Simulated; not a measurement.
System: RbH (model cell, started as zinc blende), space group F-43m.

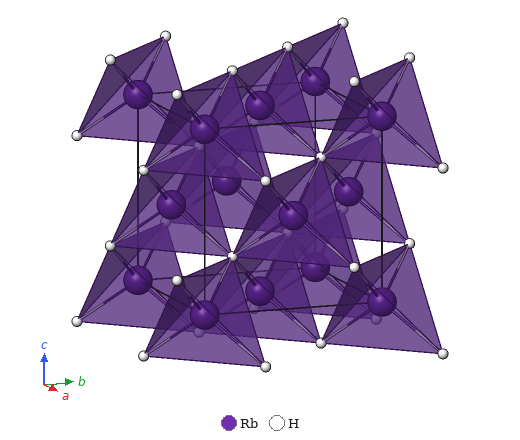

The structure (rubidium purple, hydrogen white). Some periodic images of atoms are drawn too.

```xyz
2
Lattice="0.0000 3.2971 3.2971 3.2971 0.0000 3.2971 3.2971 3.2971 0.0000" Properties=species:S:1:pos:R:3 pbc="T T T"
Rb    0.0000    0.0000    0.0000
H     1.6485    1.6485    1.6485
```

Method: DFT PBE, scalar-relativistic, plane waves, PAW; PAW set soft_1. Settings: cutoff 420 eV, 8×8×8 k-mesh, fixed occupations, PAW set soft 1. The starting cell was built on a prototype and not taken from a measurement, so the phase need not exist.

Without the LO-TO term. Patterns of degenerate modes are one choice out of their space.

What does the calculation give for the vibrational modes at Γ?

2 atoms give 6 modes, of which three are translations at zero and 3 are optical. In the optical mode the centre of mass rests, so H takes the share M(Rb)/(M(H) + M(Rb)) = 99 % of the kinetic energy. The highest mode in this list at Γ lies at 477.8 cm⁻¹.

Without the LO-TO term. The modes at Γ (shares of kinetic energy by element, %):

```csv
mode,frequency (cm⁻¹),symmetry,Rb %,H %
1,0.0,acoustic,99,1
2,0.0,acoustic,99,1
3,0.0,acoustic,99,1
4,477.8,T2,1,99
5,477.8,T2,1,99
6,477.8,T2,1,99
```

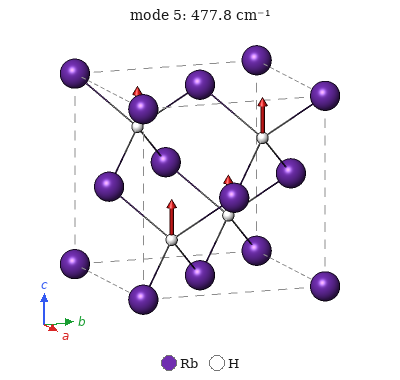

Displacement patterns of mode 5 at Γ; arrows are exaggerated. Bonds to atoms that aren't drawn are left out.

The run (DFPT phonons and Raman tensors, PBE, RbH, 2 atoms, k-mesh 8×8×8, cutoff 420 eV) took 22 s on 4 threads of Intel Xeon Platinum 8488C (Sapphire Rapids), shared host.

[Logs are printed without paths, hosts, clocks, repeated set-up lines and the standing remarks that a program may print on its own settings, such as how far it seeks lower states.]

[Hosts, paths, dates, database ids (printed as entryN), source tags and the programs' standing remarks are cut or masked in the printed files.]
